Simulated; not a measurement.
# GaAs wire along [111], 24 atoms a period, H-terminated: bands under strain

Wanted: the relaxed geometry and the bands of the GaAs wire along [111], 24 atoms a period, H-terminated.

Program: an electronic-structure code. Level of theory: DFT PBE, plane waves, PAW; relaxation of a wire's period, in the first sound run; inputs show where later runs differ. Results are calculated unless marked as measured.

## Step 1: Set-up

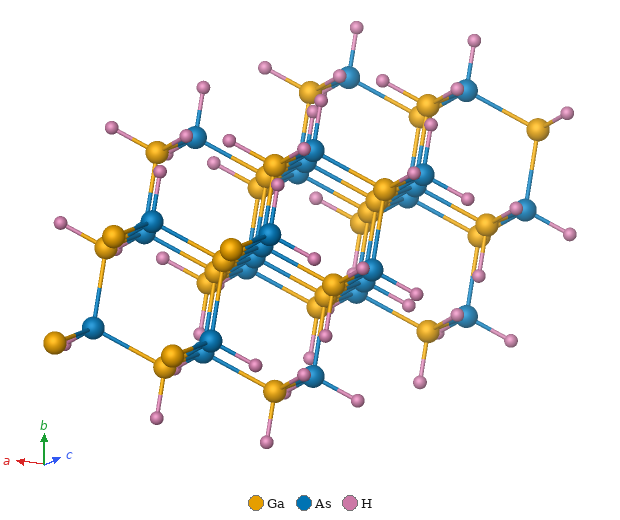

Start, viewed at a slant to the c axis; gallium orange, arsenic blue, hydrogen pink. 1×1×2 cells are drawn. Some periodic images of atoms are drawn too.

The cell holds 50 atoms: 12 Ga, 12 As and 26 H. Cell: a = 15.479 Å, b = 16.793 Å, c = 9.959 Å, α = 90.0°, β = 90.0°, γ = 90.0°. Vacuum lies along a and b. The structure's axis is c.

## Step 2: The relaxed wire

Band widths follow the bond lengths, so the wire is relaxed first. The atoms and the third cell vector are free; the box across stays fixed as vacuum. A Fermi-Dirac smearing is set since the result may be a metal. The pressure printed is a third of the stress's trace over the whole box, vacuum included; only the stress along the axis is relaxed.

Input file input.yaml:

```yaml
crystal:
  lattice:
    - [15.479, 0.0, 0.0]
    - [0.0, 16.793, 0.0]
    - [0.0, 0.0, 9.9592921435]
  atoms:
    - { symbol: Ga, position: [0.302995323, 0.640636424, 0.0] }
    - { symbol: Ga, position: [0.434330163, 0.430957301, 0.0] }
    - { symbol: Ga, position: [0.565665004, 0.640636424, 0.0] }
    - { symbol: As, position: [0.302995323, 0.640636424, 0.25] }
    - { symbol: As, position: [0.434330163, 0.430957301, 0.25] }
    - { symbol: As, position: [0.565665004, 0.640636424, 0.25] }
    - { symbol: As, position: [0.696999844, 0.430957301, 0.25] }
    - { symbol: H, position: [0.565665004, 0.272358354, 0.280451396] }
    - { symbol: H, position: [0.780342734, 0.615096336, 0.280451396] }
    - { symbol: H, position: [0.221234892, 0.597125615, 0.30187785] }
    - { symbol: H, position: [0.302995323, 0.727658041, 0.30187785] }
    - { symbol: H, position: [0.352569733, 0.387446493, 0.30187785] }
    - { symbol: H, position: [0.565665004, 0.727658041, 0.30187785] }
    - { symbol: H, position: [0.778760274, 0.387446493, 0.30187785] }
    - { symbol: Ga, position: [0.434330163, 0.570743383, 0.333333333] }
    - { symbol: Ga, position: [0.565665004, 0.36106426, 0.333333333] }
    - { symbol: Ga, position: [0.696999844, 0.570743383, 0.333333333] }
    - { symbol: As, position: [0.434330163, 0.570743383, 0.583333333] }
    - { symbol: As, position: [0.565665004, 0.36106426, 0.583333333] }
    - { symbol: As, position: [0.696999844, 0.570743383, 0.583333333] }
    - { symbol: H, position: [0.219652432, 0.545203295, 0.613784729] }
    - { symbol: H, position: [0.302995323, 0.412144435, 0.613784729] }
    - { symbol: H, position: [0.350987273, 0.335524172, 0.613784729] }
    - { symbol: H, position: [0.350987273, 0.754882418, 0.613784729] }
    - { symbol: H, position: [0.434330163, 0.202465313, 0.613784729] }
    - { symbol: H, position: [0.517673053, 0.754882418, 0.613784729] }
    - { symbol: H, position: [0.613656954, 0.754882418, 0.613784729] }
    - { symbol: H, position: [0.780342734, 0.754882418, 0.613784729] }
    - { symbol: H, position: [0.647425434, 0.317553452, 0.635211184] }
    - { symbol: H, position: [0.778760274, 0.527232574, 0.635211184] }
    - { symbol: Ga, position: [0.302995323, 0.500850342, 0.666666667] }
    - { symbol: Ga, position: [0.434330163, 0.291171219, 0.666666667] }
    - { symbol: Ga, position: [0.434330163, 0.710529464, 0.666666667] }
    - { symbol: Ga, position: [0.565665004, 0.500850342, 0.666666667] }
    - { symbol: Ga, position: [0.696999844, 0.710529464, 0.666666667] }
    - { symbol: As, position: [0.302995323, 0.500850342, 0.916666667] }
    - { symbol: As, position: [0.434330163, 0.291171219, 0.916666667] }
    - { symbol: As, position: [0.434330163, 0.710529464, 0.916666667] }
    - { symbol: As, position: [0.565665004, 0.500850342, 0.916666667] }
    - { symbol: As, position: [0.696999844, 0.710529464, 0.916666667] }
    - { symbol: H, position: [0.219652432, 0.684989377, 0.947118062] }
    - { symbol: H, position: [0.696999844, 0.342251395, 0.947118062] }
    - { symbol: H, position: [0.780342734, 0.475310254, 0.947118062] }
    - { symbol: H, position: [0.221234892, 0.457339533, 0.968544517] }
    - { symbol: H, position: [0.352569733, 0.247660411, 0.968544517] }
    - { symbol: H, position: [0.434330163, 0.797551081, 0.968544517] }
    - { symbol: H, position: [0.516090593, 0.247660411, 0.968544517] }
    - { symbol: H, position: [0.696999844, 0.797551081, 0.968544517] }
    - { symbol: H, position: [0.778760274, 0.667018656, 0.968544517] }
    - { symbol: Ga, position: [0.696999844, 0.430957301, 0.0] }
kpoints:
  mp_grid: { grid: [1, 1, 9] }
scf:
  occupations: { method: fermi_dirac, width: 0.05 }
hamiltonian:
  xc: pbe
relax:
  cell: { fix: [a, b, alpha, beta, gamma] }
  max_steps: 45
  f_tol: 0.03
```

Started as:

```console
> dft run input.yaml --threads 8 --pin off --max-ram 16384MiB --backend cpu --events-out ev --progress --plain --runs-dir out
```

Numbers of over 12 decimals in the logs are rounded to 6 here.

Output:

```text
Engine: dft, x86_64-unknown-linux-gnu
Pseudopotentials: kind: paw
Pseudopotential: Ga, paw, valence charge 13, recommended cutoff 420 eV (normal), Ga.paw
Pseudopotential: As, paw, valence charge 15, recommended cutoff 420 eV (normal), As.paw
Pseudopotential: H, paw, valence charge 1, recommended cutoff 420 eV (normal), H.paw
Functional definition: PBE
  parameter kappa = 0.804
  parameter beta = 0.066725
  exchange = pbe_x(kappa = kappa, mu = beta*pi^2/3)
  correlation = pbe_c(beta = beta)
Crystal: 50 atoms, lattice volume = 2588.807 Å³
Basis set: ecut = 420 eV, 50627 PW (Γ), exchange–correlation on 216×240×144 points (8 copies of the dense FFT grid, shifted against one another)
Bands: 231, of which v1, the nominal top of the filled ones, is band 181 counted from 1 (180 counted from 0)
Symmetry: 1 space group operations
Space group: P1 (ITA 1), of the structure as read, at distance tolerance 1.4e-4 Å
k-points: 5 of 9 (time reversal used)
Non-local potential: Ga, projectors of the file, l = 0: 2, l = 1: 2, l = 2: 3, l = 3: 1
Non-local potential: As, projectors of the file, l = 0: 2, l = 1: 2, l = 2: 3, l = 3: 1
Non-local potential: H, projectors of the file, l = 0: 2, l = 1: 1
PAW form: soft (Blöchl's): semilocal exchange-correlation on the pseudo side does not see the compensation charge
PAW one-centre angular grid: Ga, 590 points (default); XC on 64 Gauss nodes
PAW one-centre angular grid: As, 590 points (default); XC on 64 Gauss nodes
PAW one-centre angular grid: H, 110 points (default); XC on 64 Gauss nodes
Initial density: superposition of atomic densities (neutral atoms: chi_scale 0, normalization atom), corrected by the library's trained network
Initial wavefunctions: pseudopotential atomic-orbital guess
Functional: x = pbe(κ = 0.804, μ = 0.219515), c = pbe(β = 0.066725)
SCF iter   1: F=—  HF=-104080.256523 eV  |F-HF|=—  |Δ(HF+E_count)|=         —  Δρ=2.67e-3  dr2=6.35e-1  ethr=1.77e-3  ⟨swp⟩=6.2  Hψ=4613  notcnv=0  defer=102
preconditioner: auto → Resta (q_TF=auto, 1.966 Å⁻¹)  ε∞=1.7  [insulator: Δε(μ)=2.563 eV  Ē_g=13.720 eV  σ=0.050 eV  W_gap=1.00  n_scr=320 (ndim 8)  ℏωp=11.4 eV  f_vac=0.661  D(μ)=0.00/eV (n_scr^D=0)  ε∞_Penn≈1.7  vacuum switching on, ρ_ref=1.4e-2 e/Å³]
SCF iter   2: F=—  HF=-104080.059285 eV  |F-HF|=—  |Δ(HF+E_count)|=   1.97e-1  Δρ=9.49e-4  dr2=6.01e-2  ethr=1.75e-4  ⟨swp⟩=3.0  Hψ=1584  notcnv=0  defer=219
SCF iter   3: F=—  HF=-104080.053800 eV  |F-HF|=—  |Δ(HF+E_count)|=   5.49e-3  Δρ=4.58e-4  dr2=1.02e-2  ethr=1.66e-5  ⟨swp⟩=2.0  Hψ=1382  notcnv=0  defer=219
SCF iter   4: F=—  HF=-104080.055170 eV  |F-HF|=—  |Δ(HF+E_count)|=   1.37e-3  Δρ=2.01e-4  dr2=1.44e-3  ethr=2.83e-6  ⟨swp⟩=2.0  Hψ=1311  notcnv=0  defer=219
SCF iter   5: F=—  HF=-104080.055889 eV  |F-HF|=—  |Δ(HF+E_count)|=   7.19e-4  Δρ=6.36e-5  dr2=2.05e-4  ethr=3.98e-7  ⟨swp⟩=2.0  Hψ=1541  notcnv=0  defer=219
SCF iter   6: F=—  HF=-104080.055896 eV  |F-HF|=—  |Δ(HF+E_count)|=   6.89e-6  Δρ=2.12e-5  dr2=1.36e-5  ethr=5.66e-8  ⟨swp⟩=2.0  Hψ=1661  notcnv=0  defer=219
SCF iter   7: F=—  HF=-104080.056135 eV  |F-HF|=—  |Δ(HF+E_count)|=   2.39e-4  Δρ=7.27e-6  dr2=1.66e-6  ethr=3.75e-9  ⟨swp⟩=2.0  Hψ=2060  notcnv=0  defer=219
SCF iter   8: F=—  HF=-104080.056137 eV  |F-HF|=—  |Δ(HF+E_count)|=   1.95e-6  Δρ=2.88e-6  dr2=2.53e-7  ethr=4.60e-10  ⟨swp⟩=2.0  Hψ=1541  notcnv=0  defer=219
SCF iter   9: F=-104080.056137 eV  HF=-104080.056137 eV  |F-HF|=7.10e-9  |Δ(HF+E_count)|=   3.07e-7  Δρ=8.87e-7  dr2=2.64e-8  ethr=2.76e-11  ⟨swp⟩=4.0  Hψ=3590  notcnv=0
SCF 1 converged in 9 iterations: F = -104080.056137 eV  dr2 = 2.64e-8
  greatest PAW one-centre occupation: 0.999 electrons in one spin orbital (limit 2), on the As atom at site 39 (counted from 0), in its partial waves of l = 2
relax step   1: F+E_penalty+E_count = -104080.05613698 eV  Δ(F+E_penalty+E_count) = +0.000e0 eV  max|allowed force component| = 8.730e-1 eV/Å  Δτ_max = 0.0000 Å  P = -0.212 GPa  Ω = 2588.807 Å³  fix = [a, b, alpha, beta, gamma]  reactions: a -0.281, b -0.358 GPa; alpha -0.002, beta +0.004, gamma +0.070 GPa/rad  (9 SCF iters, dr2 threshold 1.00e-7 eV, accepted)
Crystal: 50 atoms, lattice volume = 2590.143 Å³
Basis set: ecut = 420 eV, 50655 PW (Γ), exchange–correlation on 216×240×144 points (8 copies of the dense FFT grid, shifted against one another)
Initial density: handed on by an earlier stage of this run
Initial wavefunctions: those handed on with the density
iter 1 solved again at ethr=2.64e-4 eV; its pass at ethr=3.10e-3 eV (dr2=9.55e-1 eV) is discarded
SCF iter   1: F=—  HF=-104081.951171 eV  |F-HF|=—  |Δ(HF+E_count)|=         —  Δρ=7.18e-3  dr2=9.67e-1  ethr=2.64e-4  ⟨swp⟩=6.8  Hψ=4822  notcnv=0
preconditioner: auto → Resta (q_TF=auto, 1.965 Å⁻¹)  ε∞=1.7  [insulator: Δε(μ)=2.568 eV  Ē_g=13.735 eV  σ=0.050 eV  W_gap=1.00  n_scr=320 (ndim 8)  ℏωp=11.4 eV  f_vac=0.662  D(μ)=0.00/eV (n_scr^D=0)  ε∞_Penn≈1.7  vacuum switching on, ρ_ref=1.4e-2 e/Å³]
SCF iter   2: F=—  HF=-104081.739064 eV  |F-HF|=—  |Δ(HF+E_count)|=   2.12e-1  Δρ=3.45e-3  dr2=1.67e-1  ethr=2.64e-4  ⟨swp⟩=4.4  Hψ=1911  notcnv=0  defer=43
SCF iter   3: F=—  HF=-104081.726678 eV  |F-HF|=—  |Δ(HF+E_count)|=   1.24e-2  Δρ=9.49e-4  dr2=5.04e-2  ethr=4.63e-5  ⟨swp⟩=3.0  Hψ=1741  notcnv=0  defer=216
SCF iter   4: F=—  HF=-104081.716223 eV  |F-HF|=—  |Δ(HF+E_count)|=   1.05e-2  Δρ=2.74e-4  dr2=1.82e-3  ethr=1.39e-5  ⟨swp⟩=2.0  Hψ=1403  notcnv=0  defer=216
SCF iter   5: F=—  HF=-104081.716569 eV  |F-HF|=—  |Δ(HF+E_count)|=   3.46e-4  Δρ=6.84e-5  dr2=1.98e-4  ethr=5.02e-7  ⟨swp⟩=2.0  Hψ=1760  notcnv=0  defer=216
SCF iter   6: F=—  HF=-104081.716557 eV  |F-HF|=—  |Δ(HF+E_count)|=   1.18e-5  Δρ=2.34e-5  dr2=1.82e-5  ethr=5.47e-8  ⟨swp⟩=2.0  Hψ=1544  notcnv=0  defer=216
SCF iter   7: F=-104081.716562 eV  HF=-104081.716562 eV  |F-HF|=4.76e-7  |Δ(HF+E_count)|=   4.70e-6  Δρ=8.30e-6  dr2=1.88e-6  ethr=1.38e-9  ⟨swp⟩=4.0  Hψ=3560  notcnv=0
SCF 2 converged in 7 iterations: F = -104081.716562 eV  dr2 = 1.88e-6
relax step   2: F+E_penalty+E_count = -104081.71656200 eV  Δ(F+E_penalty+E_count) = -1.660e0 eV  max|allowed force component| = 3.823e-1 eV/Å  Δτ_max = 0.1950 Å  P = -0.090 GPa  Ω = 2590.143 Å³  energy of the carried Pulay correction = -2.194e-4 eV  fix = [a, b, alpha, beta, gamma]  reactions: a -0.073, b -0.127 GPa; alpha -0.002, beta +0.003, gamma +0.049 GPa/rad  (7 SCF iters, dr2 threshold 5.00e-6 eV, accepted)
Crystal: 50 atoms, lattice volume = 2586.369 Å³
Basis set: ecut = 420 eV, 50571 PW (Γ), exchange–correlation on 216×240×144 points (8 copies of the dense FFT grid, shifted against one another)
[...]
SCF converged after 5 iterations
Free energy (F): -104082.465224 eV
Harris-Foulkes:  -104082.465224 eV  (|F-HF|=5.82e-11)
Internal energy: -104082.465224 eV  (E = F + TS)
E sigma→0 (E₀):  -104082.465224 eV
Fermi energy:    -1.278800 eV
--- Per-component energies (eV) ---
  E_band       = -7262.400900
  E_kinetic    = 2953.301857
  E_local      = -182388.114726  (includes V_loc(G=0)·N_el)
  E_nonlocal   = -2910.746330
  E_hartree    = 89589.456478
  E_xc         = -1996.336756
  E_vxc        = -1925.156505  (∫ρ·V_xc dr)
  E_paw        = -45904.426845  (= ΣΔE_a)
  E_vpaw       = -2170.567227  (= ΣTr[D̂ρ^β])
  E_aug_tail   = -0.031813  (compensation charges beyond the density's cutoff)
  E_ewald      = 36574.432911
  E_smearing   = -0.000000  (= −TS)
  E_closure    = 0.000000  (closes the sum)
  Σ components = -104082.465224   (vs F -104082.465224, Δ=0.00e0)
--- Forces (eV/Å), atoms counted from 1 ---
  atom   1  Ga    -0.00582489     0.00343324     0.00648024
  atom   2  Ga     0.00287350     0.00263134     0.00224107
  atom   3  Ga    -0.00075684    -0.00363193     0.00216411
  atom   4  As     0.00324671    -0.00183807    -0.00372455
  atom   5  As    -0.00533669     0.00217786    -0.00127295
  atom   6  As    -0.00453430     0.00348408    -0.00114087
  atom   7  As     0.00354868    -0.00208590     0.00343936
  atom   8  H      0.00100313    -0.00097188    -0.00004634
  atom   9  H      0.00125046    -0.00053919     0.00004844
  atom  10  H      0.00168318     0.00054322    -0.00047530
  atom  11  H      0.00042713    -0.00169385    -0.00046707
  atom  12  H     -0.00006621    -0.00139489    -0.00044204
  atom  13  H      0.00122688     0.00076568    -0.00045686
  atom  14  H      0.00229267    -0.00135024    -0.00077162
  atom  15  Ga     0.00026049    -0.00015794    -0.00400202
  atom  16  Ga     0.00142890     0.00081391     0.00173246
  atom  17  Ga     0.00020154    -0.00160988     0.00178765
  atom  18  As    -0.00058623     0.00032240     0.00219511
  atom  19  As    -0.00604555     0.00631254    -0.00628529
  atom  20  As    -0.00821405     0.00180912    -0.00623656
  atom  21  H     -0.00884642     0.00481236    -0.00303403
  atom  22  H      0.00088056    -0.01145128    -0.00201971
  atom  23  H      0.00452401    -0.00173549     0.00080114
  atom  24  H     -0.00847585     0.00525357    -0.00295425
  atom  25  H     -0.01214588     0.01313315    -0.00152794
  atom  26  H      0.01006621     0.00493895    -0.00204462
  atom  27  H      0.00376804    -0.00298252     0.00074324
  atom  28  H     -0.01782381     0.00389121    -0.00153760
  atom  29  H      0.00930728    -0.00478733     0.00366163
  atom  30  H      0.00854693    -0.00551566     0.00356545
  atom  31  Ga     0.00917866     0.01120699     0.00598647
  atom  32  Ga     0.00752016    -0.01766381    -0.00254685
  atom  33  Ga    -0.00488872    -0.01342889     0.00609980
  atom  34  Ga    -0.00486383     0.00290051    -0.00063855
  atom  35  Ga     0.01927941     0.00218434    -0.00243955
  atom  36  As     0.00193134    -0.00188324    -0.00091973
  atom  37  As    -0.00670300    -0.01589823     0.01939894
  atom  38  As     0.00268409    -0.00067000    -0.00106558
  atom  39  As    -0.00104003     0.00042201     0.00057810
  atom  40  As     0.01028350     0.01318688     0.01886461
  atom  41  H      0.00168662    -0.00091762     0.00046949
  atom  42  H     -0.00037934    -0.00047788    -0.00014220
  atom  43  H      0.00022727     0.00049837    -0.00010998
  atom  44  H     -0.00089921    -0.00057314     0.00051105
  atom  45  H      0.01508574     0.01057635    -0.00689269
  atom  46  H      0.00012096     0.00105881     0.00055064
  atom  47  H     -0.01213677     0.00552847    -0.01120029
  atom  48  H     -0.00148053    -0.01779916    -0.00666183
  atom  49  H     -0.01061362     0.00752956    -0.01096386
  atom  50  Ga    -0.00286998     0.00164201     0.00070245
  max |Σ_I F_I| component: 2.34e-6 eV/Å
--- Stress (GPa, compression-positive) ---
       -0.001565       0.000209      -0.001254
        0.000209       0.000543       0.000903
       -0.001254       0.000903      -0.002828
  P = ⅓ Tr σ = -0.0013 GPa (-0.013 kbar)
--- Relaxed structure (16 steps of the walk, 15 accepted, 1 SCFs on fresh bases) ---
  F+E_penalty+E_count = -104082.46522428 eV   max|allowed force component| = 1.940e-2 eV/Å   (the final SCF, on the basis selected at the relaxed cell)
  cell:  # Å, volume = 2581.9837 Å³
    - [15.479, 0, 0]
    - [0, 16.793, 0]
    - [0, 0, 9.933043]
  atoms:
    - { symbol: Ga, position: [0.288634, 0.648569, -0.014793] }
    - { symbol: Ga, position: [0.427107, 0.440941, -0.00239587] }
    - { symbol: Ga, position: [0.553086, 0.641473, -0.00241451] }
    - { symbol: As, position: [0.304710, 0.639943, 0.237087] }
    - { symbol: As, position: [0.435779, 0.437658, 0.247775] }
    - { symbol: As, position: [0.560361, 0.636069, 0.247774] }
    - { symbol: As, position: [0.681929, 0.438708, 0.239582] }
    - { symbol: H, position: [0.558203, 0.271134, 0.278313] }
    - { symbol: H, position: [0.777999, 0.620978, 0.278182] }
    - { symbol: H, position: [0.222850, 0.605418, 0.298076] }
    - { symbol: H, position: [0.296392, 0.722565, 0.298082] }
    - { symbol: H, position: [0.353609, 0.397197, 0.296989] }
    - { symbol: H, position: [0.557553, 0.721867, 0.297140] }
    - { symbol: H, position: [0.761177, 0.396405, 0.295872] }
    - { symbol: Ga, position: [0.430637, 0.572834, 0.348344] }
    - { symbol: Ga, position: [0.562137, 0.358574, 0.333083] }
    - { symbol: Ga, position: [0.697658, 0.574389, 0.333077] }
    - { symbol: As, position: [0.420352, 0.578241, 0.592833] }
    - { symbol: As, position: [0.555271, 0.368451, 0.581970] }
    - { symbol: As, position: [0.684947, 0.575175, 0.581952] }
    - { symbol: H, position: [0.205925, 0.547367, 0.606760] }
    - { symbol: H, position: [0.303891, 0.409648, 0.613364] }
    - { symbol: H, position: [0.375906, 0.258236, 0.598970] }
    - { symbol: H, position: [0.341727, 0.764629, 0.607348] }
    - { symbol: H, position: [0.525316, 0.181503, 0.688063] }
    - { symbol: H, position: [0.520169, 0.755697, 0.612673] }
    - { symbol: H, position: [0.698138, 0.773438, 0.598674] }
    - { symbol: H, position: [0.845497, 0.692948, 0.687002] }
    - { symbol: H, position: [0.647166, 0.344773, 0.619216] }
    - { symbol: H, position: [0.753102, 0.513673, 0.619454] }
    - { symbol: Ga, position: [0.287637, 0.498998, 0.649843] }
    - { symbol: Ga, position: [0.465408, 0.255516, 0.670508] }
    - { symbol: Ga, position: [0.428299, 0.723827, 0.649840] }
    - { symbol: Ga, position: [0.551517, 0.508396, 0.666653] }
    - { symbol: Ga, position: [0.745970, 0.703611, 0.670025] }
    - { symbol: As, position: [0.299959, 0.509955, 0.903879] }
    - { symbol: As, position: [0.432306, 0.301521, 0.910490] }
    - { symbol: As, position: [0.424689, 0.708537, 0.903895] }
    - { symbol: As, position: [0.560925, 0.503394, 0.916556] }
    - { symbol: As, position: [0.686669, 0.706914, 0.910340] }
    - { symbol: H, position: [0.203896, 0.693846, 0.947875] }
    - { symbol: H, position: [0.684571, 0.341988, 0.943624] }
    - { symbol: H, position: [0.774349, 0.484503, 0.943601] }
    - { symbol: H, position: [0.223385, 0.467592, 0.968674] }
    - { symbol: H, position: [0.350679, 0.261066, 0.961739] }
    - { symbol: H, position: [0.426331, 0.790880, 0.968564] }
    - { symbol: H, position: [0.493988, 0.261560, 1.008495] }
    - { symbol: H, position: [0.683995, 0.792250, 0.961792] }
    - { symbol: H, position: [0.755124, 0.677487, 1.008072] }
    - { symbol: Ga, position: [0.696713, 0.430773, -0.012235] }
```

It took 6.9 min on 8 threads of Intel Xeon 6975P-C (Granite Rapids), shared host; peak memory 11 GiB; 43 min of CPU time.

(Continued in part 2 of 4.)

[Logs are printed without paths, hosts, clocks, repeated set-up lines and the standing remarks that a program may print on its own settings, such as how far it seeks lower states.]

[Hosts, paths, dates, database ids (printed as entryN), source tags and the programs' standing remarks are cut or masked in the printed files.]
